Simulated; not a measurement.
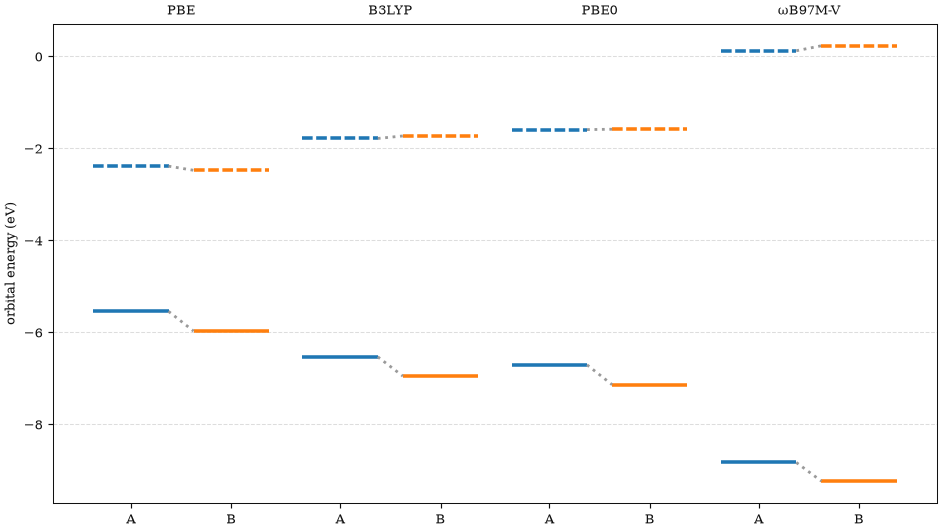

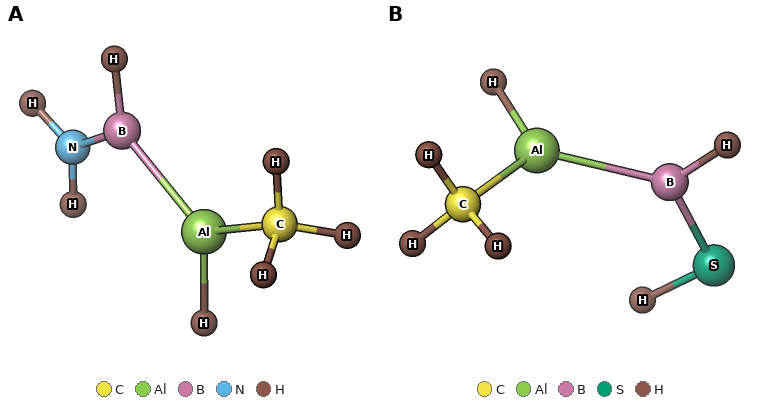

One change: A, CH₇AlBN (SMILES [CH3][AlH][BH]N), becomes B, CH₆AlBS (SMILES [CH3][AlH][BH]S). NH₂ on B is replaced by SH. HOMO (solid) and LUMO (dashed) computed in def2-TZVPP at PBE0-D4/def2-TZVP geometries, both minima by their frequencies, gas phase. Empty levels above zero depend strongly on the basis.

Question: What does the change do to HOMO and LUMO?

Answer: PBE: the HOMO falls by 0.43 eV, the LUMO falls by 0.09 eV, and the separation goes from 3.16 to 3.50 eV. B3LYP: the HOMO falls by 0.42 eV, the LUMO rises by 0.05 eV, and the separation goes from 4.75 to 5.22 eV. PBE0: the HOMO falls by 0.43 eV, the LUMO hardly moves, and the separation goes from 5.11 to 5.55 eV. ωB97M-V: the HOMO falls by 0.41 eV, the LUMO rises by 0.11 eV, and the separation goes from 8.95 to 9.47 eV.

Question: Do the functionals agree on the effect?

Answer: Not on every direction; the HOMO shift lies between −0.43 and −0.41 eV and the LUMO shift between −0.09 and 0.11 eV, while the separations themselves differ by up to 6.0 eV between functionals.

Note: one conformer of each flexible molecule.
